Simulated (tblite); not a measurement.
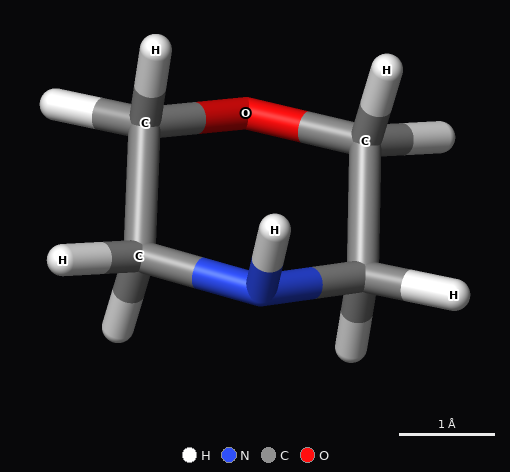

Starting structure of C₄H₉NO. The picture is a stick view, seen at a tilt.

Theory: GFN2-xTB geometry optimisation, gas phase in tblite 0.8.0.

```xyz
15

H    -0.0310   -0.8906   -1.5892
N     0.0379   -1.2269   -0.6411
C    -1.1318   -0.7867    0.1303
C    -1.2208    0.7552    0.2232
O    -0.0365    1.2894    0.8356
C     1.1234    0.9042    0.0832
C     1.2416   -0.6206   -0.0248
H    -1.0924   -1.2157    1.1361
H    -2.0389   -1.1721   -0.3565
H    -2.0733    1.0327    0.8648
H    -1.3691    1.2026   -0.7562
H     1.9992    1.3031    0.6091
H     1.0848    1.3701   -0.8970
H     1.3853   -1.0552    0.9751
H     2.1171   -0.8816   -0.6144
```

**What does the optimiser find from here?**

The atom that moves furthest after the best rigid fit is H12 (0.052 Å). By element the largest moves are H 0.052 Å, N 0.030 Å, O 0.021 Å, C 0.020 Å. Among the contacts that change: N2–C7 1.482 → 1.455 Å, C4–O5 1.436 → 1.413 Å, C4–H11 1.087 → 1.104 Å, N2–C3 1.469 → 1.455 Å. Among the angles between lasting bonds that change: N2–C3–H8 109.7° → 107.4°. After 15 geometry steps the energy has fallen by 0.074 eV.

The structure at the end:

```xyz
15

H    -0.0376   -0.9044   -1.5849
N     0.0440   -1.2094   -0.6172
C    -1.1338   -0.7815    0.1215
C    -1.2091    0.7465    0.2371
O    -0.0366    1.2716    0.8246
C     1.1158    0.9052    0.0944
C     1.2354   -0.6195   -0.0267
H    -1.0663   -1.2146    1.1235
H    -2.0259   -1.1694   -0.3732
H    -2.0331    1.0547    0.8824
H    -1.3516    1.1863   -0.7649
H     1.9625    1.3267    0.6379
H     1.0748    1.3529   -0.9133
H     1.3544   -1.0525    0.9706
H     2.1027   -0.8846   -0.6338
```

After the run, drawn alike:

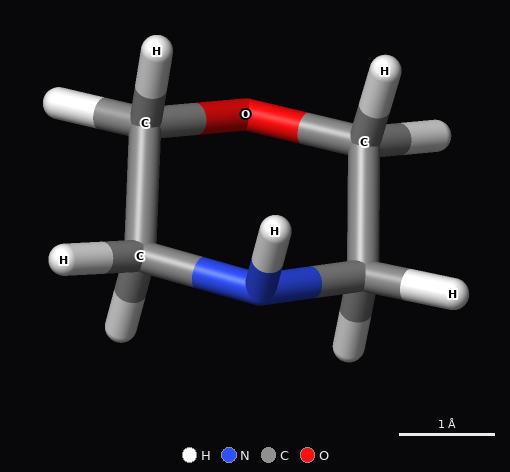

Cost: the GFN2-xTB geometry optimisation behind this (15 atoms in its input) took 0.07 s on one thread of Arm Neoverse V1, with a peak memory of 0.18 GiB. The host was shared with other jobs, which can slow a run.
